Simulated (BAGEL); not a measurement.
# GaSiH5S (SMILES [SiH3][GaH][SH]): levels of theory compared

We compute a comparison of 4 runs (B3LYP/6-31G*, B3LYP/cc-pVDZ, PBE0/cc-pVDZ, RI-MP2/cc-pVDZ) of GaSiH5S. 

The calculation is run with BAGEL 1.2.2.

24 further runs of the same task are left out: 4 that didn't finish, 20 set aside as unsound or not needed.

## 1. The system as given

GaSiH5S: 8 atoms, total charge 0, spin state singlet. SMILES: `[SiH3][GaH][SH]`. The shape comes from GFN2-xTB, which is rough for such elements, and wasn't checked as a minimum. This is one conformer, not always the lowest.

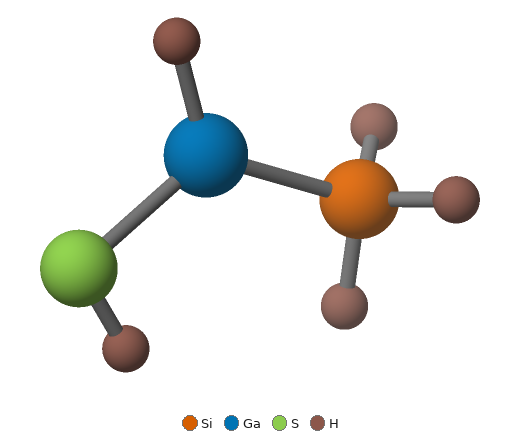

The structure, seen from a chosen angle (silicon orange, gallium blue, sulfur green, hydrogen brown).

## 2. A single-point energy at B3LYP/6-31G(d) (density fitting with qzvpp-jkfit, spherical functions) (run 1)

Input file job.json:

```json
{ "bagel": [

{
  "title": "molecule",
  "basis": "6-31gs.json",
  "df_basis": "qzvpp-jkfit",
  "angstrom": true,
  "geometry": [
    { "atom": "Si", "xyz": [   -0.779950,    0.905280,   -0.704400 ] },
    { "atom": "Ga", "xyz": [    0.908330,   -0.062100,    0.734600 ] },
    { "atom": "S", "xyz": [    1.161860,   -2.252020,    1.128710 ] },
    { "atom": "H", "xyz": [   -1.736630,   -0.161580,   -1.068390 ] },
    { "atom": "H", "xyz": [   -0.206750,    1.435250,   -1.952540 ] },
    { "atom": "H", "xyz": [   -1.531460,    1.978870,   -0.038070 ] },
    { "atom": "H", "xyz": [    2.034010,    0.737720,    1.574440 ] },
    { "atom": "H", "xyz": [    0.150580,   -2.581430,    0.325670 ] }
  ]
},
{ "title": "ks", "xc_func": "b3lyp" },
{ "title": "print", "file": "orbitals.molden", "orbitals": true }

]}
```

The basis set 6-31G* is read from a file made from the Basis Set Exchange's data (not shown).

Run with:

```
$ BAGEL_NUM_THREADS=1 BAGEL job.json > job.out
```

Log:

```text
* using 1 threads per process

  ===============================================================
  ===============================================================

  *** Geometry ***

  { "atom" : "Si", "xyz" : [     -1.473892,      1.710731,     -1.331123 ] },
  { "atom" : "Ga", "xyz" : [      1.716495,     -0.117352,      1.388193 ] },
  { "atom" : "S", "xyz" : [      2.195597,     -4.255701,      2.132953 ] },
  { "atom" : "H", "xyz" : [     -3.281755,     -0.305342,     -2.018964 ] },
  { "atom" : "H", "xyz" : [     -0.390701,      2.712229,     -3.689766 ] },
  { "atom" : "H", "xyz" : [     -2.894040,      3.739522,     -0.071942 ] },
  { "atom" : "H", "xyz" : [      3.843722,      1.394089,      2.975260 ] },
  { "atom" : "H", "xyz" : [      0.284555,     -4.878196,      0.615427 ] },

  Number of auxiliary basis functions:      612

  Since a DF basis is specified, we compute 2- and 3-index integrals:
    o Being stored without compression. Storage requirement is 0.030 GB

  Number of basis functions:       78
  Number of electrons      :       66

    * METHOD: MOLECULE                             0.37

  *** Kohn-Sham DFT ***

    * Removing 12671 points whose weight is below 1.00e-10
    * Grid points: 106577

  === Nuclear Repulsion ===
   307.2694076082

       - DIIS with orbital gradients will be used.

  === KS iteration (b3lyp / 6-31gs.json) ===
      0      -2536.57071747          0.10277327           0.46
      1      -2357.84954119          0.16864091           0.63
      2      -2423.07616241          0.08092526           0.43
      3      -2389.02794871          0.14172178           0.39
      4      -2523.24829179          0.11886129           0.38
      5      -2532.50278546          0.12898232           0.39
[... 24 lines of this table left out ...]
     30      -2615.33812089          0.00000005           0.46
     31      -2615.33812089          0.00000001           0.48
    * SCF iteration converged.

    * Permanent dipole moment:
           (    0.463560,    -0.356459,     0.417786) a.u.

    * METHOD: KS                                  14.02

    * METHOD: PRINT                                0.01

  ===============================================================
```

Wall time 15 s (1 thread of Intel Xeon 6975P-C (Granite Rapids), shared host); peak memory 0.46 GiB.

## 3. A single-point energy at B3LYP/cc-pVDZ (density fitting with qzvpp-jkfit) (run 2)

Input file job.json:

```json
{ "bagel": [

{
  "title": "molecule",
  "basis": "cc-pvdz.json",
  "df_basis": "qzvpp-jkfit",
  "angstrom": true,
  "geometry": [
    { "atom": "Si", "xyz": [      -0.779950,       0.905280,      -0.704400 ] },
    { "atom": "Ga", "xyz": [       0.908330,      -0.062100,       0.734600 ] },
    { "atom": "S", "xyz": [       1.161860,      -2.252020,       1.128710 ] },
    { "atom": "H", "xyz": [      -1.736630,      -0.161580,      -1.068390 ] },
    { "atom": "H", "xyz": [      -0.206750,       1.435250,      -1.952540 ] },
    { "atom": "H", "xyz": [      -1.531460,       1.978870,      -0.038070 ] },
    { "atom": "H", "xyz": [       2.034010,       0.737720,       1.574440 ] },
    { "atom": "H", "xyz": [       0.150580,      -2.581430,       0.325670 ] }
  ]
},

{ "title": "ks", "xc_func": "b3lyp" },

{ "title": "print", "file": "orbitals.molden", "orbitals": true }

]}
```

The basis set cc-pVDZ is read from a file made from the Basis Set Exchange's data (not shown).

Run with:

```
$ BAGEL_NUM_THREADS=1 BAGEL job.json > job.out
```

Log:

```text
* using 1 threads per process

  ===============================================================
  ===============================================================

  *** Geometry ***

  { "atom" : "Si", "xyz" : [     -1.473892,      1.710731,     -1.331123 ] },
  { "atom" : "Ga", "xyz" : [      1.716495,     -0.117352,      1.388193 ] },
  { "atom" : "S", "xyz" : [      2.195597,     -4.255701,      2.132953 ] },
  { "atom" : "H", "xyz" : [     -3.281755,     -0.305342,     -2.018964 ] },
  { "atom" : "H", "xyz" : [     -0.390701,      2.712229,     -3.689766 ] },
  { "atom" : "H", "xyz" : [     -2.894040,      3.739522,     -0.071942 ] },
  { "atom" : "H", "xyz" : [      3.843722,      1.394089,      2.975260 ] },
  { "atom" : "H", "xyz" : [      0.284555,     -4.878196,      0.615427 ] },

  Number of auxiliary basis functions:      612

  Since a DF basis is specified, we compute 2- and 3-index integrals:
    o Being stored without compression. Storage requirement is 0.038 GB

  Number of basis functions:       88
  Number of electrons      :       66

    * METHOD: MOLECULE                             0.35

  *** Kohn-Sham DFT ***

    * Removing 12671 points whose weight is below 1.00e-10
    * Grid points: 106577

  === Nuclear Repulsion ===
   307.2694076082

       - DIIS with orbital gradients will be used.

  === KS iteration (b3lyp / cc-pvdz.json) ===
      0      -2595.49388955          0.06853702           0.55
      1      -2489.44631914          0.16616410           0.51
      2      -2476.10391135          0.09833492           0.47
      3      -2577.45441842          0.06375347           0.47
      4      -2598.45186047          0.08141502           0.48
      5      -2603.89508053          0.06152937           0.45
[... 15 lines of this table left out ...]
     21      -2615.62444398          0.00000002           0.50
     22      -2615.62444398          0.00000001           0.48
    * SCF iteration converged.

    * Permanent dipole moment:
           (    0.401922,    -0.278530,     0.358564) a.u.

    * METHOD: KS                                  11.77

    * METHOD: PRINT                                0.01

  ===============================================================
```

It took 13 s on 1 thread of Intel Xeon 6975P-C (Granite Rapids), shared host; peak memory 0.5 GiB.

Run 3 isn't shown in full; the table further down has it.

## 4. A single-point energy at RI-MP2/cc-pVDZ (density fitting with qzvpp-jkfit) (run 4)

Input file calc.json:

```json
{ "bagel" : [

{
  "title" : "molecule",
  "basis" : "cc-pvdz.json",
  "df_basis" : "qzvpp-jkfit",
  "angstrom" : true,
  "geometry" : [
    { "atom" : "Si", "xyz" : [      -0.779950,       0.905280,      -0.704400 ] },
    { "atom" : "Ga", "xyz" : [       0.908330,      -0.062100,       0.734600 ] },
    { "atom" : "S", "xyz" : [       1.161860,      -2.252020,       1.128710 ] },
    { "atom" : "H", "xyz" : [      -1.736630,      -0.161580,      -1.068390 ] },
    { "atom" : "H", "xyz" : [      -0.206750,       1.435250,      -1.952540 ] },
    { "atom" : "H", "xyz" : [      -1.531460,       1.978870,      -0.038070 ] },
    { "atom" : "H", "xyz" : [       2.034010,       0.737720,       1.574440 ] },
    { "atom" : "H", "xyz" : [       0.150580,      -2.581430,       0.325670 ] }
  ]
},

{ "title" : "hf" },

{ "title" : "mp2", "ncore" : 19 }

]}
```

The basis set cc-pVDZ is read from a file made from the Basis Set Exchange's data (not shown).

Run with:

```
$ BAGEL_NUM_THREADS=1 BAGEL calc.json > calc.out
```

Log:

```text
* using 1 threads per process

  ===============================================================
  ===============================================================

  *** Geometry ***

  { "atom" : "Si", "xyz" : [     -1.473892,      1.710731,     -1.331123 ] },
  { "atom" : "Ga", "xyz" : [      1.716495,     -0.117352,      1.388193 ] },
  { "atom" : "S", "xyz" : [      2.195597,     -4.255701,      2.132953 ] },
  { "atom" : "H", "xyz" : [     -3.281755,     -0.305342,     -2.018964 ] },
  { "atom" : "H", "xyz" : [     -0.390701,      2.712229,     -3.689766 ] },
  { "atom" : "H", "xyz" : [     -2.894040,      3.739522,     -0.071942 ] },
  { "atom" : "H", "xyz" : [      3.843722,      1.394089,      2.975260 ] },
  { "atom" : "H", "xyz" : [      0.284555,     -4.878196,      0.615427 ] },

  Number of auxiliary basis functions:      612

  Since a DF basis is specified, we compute 2- and 3-index integrals:
    o Being stored without compression. Storage requirement is 0.038 GB

  Number of basis functions:       88
  Number of electrons      :       66

    * METHOD: MOLECULE                             0.37

  *** RHF ***

  === Nuclear Repulsion ===
   307.2694076082

      * DIIS with orbital gradients will be used.

  === RHF iteration (cc-pvdz.json) ===
      0      -2612.55476942          0.00638117           0.11
      1      -2612.61260624          0.00236107           0.10
      2      -2612.61851396          0.00075647           0.11
      3      -2612.61927601          0.00014431           0.12
      4      -2612.61930365          0.00003793           0.11
      5      -2612.61930617          0.00000701           0.11
      6      -2612.61930626          0.00000214           0.10
      7      -2612.61930627          0.00000059           0.10
      8      -2612.61930627          0.00000018           0.10
      9      -2612.61930627          0.00000006           0.11
     10      -2612.61930627          0.00000001           0.11
     11      -2612.61930627          0.00000000           0.10
    * SCF iteration converged.

    * Permanent dipole moment:
           (    0.444104,    -0.444959,     0.406532) a.u.

    * METHOD: HF                                   1.53

  *** RHF ***

  === Nuclear Repulsion ===
   307.2694076082

      * DIIS with orbital gradients will be used.

  === RHF iteration (cc-pvdz.json) ===
      0      -2612.61930627          0.00000000           0.12
    * SCF iteration converged.

    * Permanent dipole moment:
           (    0.444103,    -0.444959,     0.406531) a.u.

  === DF-MP2 calculation ===

    * freezing 19 orbitals
    * 3-index integral transformation done
    * assembly done

      MP2 correlation energy:   -0.3218182960      0.04

      MP2 total energy:       -2612.9411245695

    * METHOD: MP2                                  0.28

  ===============================================================
```

Run time: 2.5 s. Hardware: 1 thread of Intel Xeon 6975P-C (Granite Rapids), shared host; peak memory 0.17 GiB.

## 5. All runs side by side

```csv
run,level,frozen core orbitals,energy (Eh),dipole moment (D),HOMO energy (eV),LUMO energy (eV),wall time
1,"B3LYP/6-31G* (density fitting with qzvpp-jkfit, spherical functions)",–,-2615.338121,1.83,-7.30,-2.00,15 s
2,B3LYP/cc-pVDZ (density fitting with qzvpp-jkfit),–,-2615.624444,1.54,-7.29,-1.98,13 s
3,PBE0/cc-pVDZ (density fitting with qzvpp-jkfit),–,-2615.016333,1.62,-7.58,-1.81,13 s
4,RI-MP2/cc-pVDZ (density fitting with qzvpp-jkfit),19,-2612.941125,–,–,–,2.5 s
```

## 6. Summary of results

| quantity | value |
| --- | --- |
| run 4: total energy | -2612.94112 Eh |
| run 4: correlation energy (19 core orbitals frozen) | -321.8 mEh |

What this shows: Over runs 1, 2, 3 the dipole moment (its size) runs from 1.54 D (B3LYP/cc-pVDZ) to 1.83 D (B3LYP/6-31G*). Over runs 1, 2, 3 the HOMO–LUMO gap runs from 5.30 eV (B3LYP/6-31G*) to 5.77 eV (PBE0/cc-pVDZ). The two ends differ in method and basis. Totals of different functionals can't be ranked against each other. All runs together took 43 s, the longest 15 s.
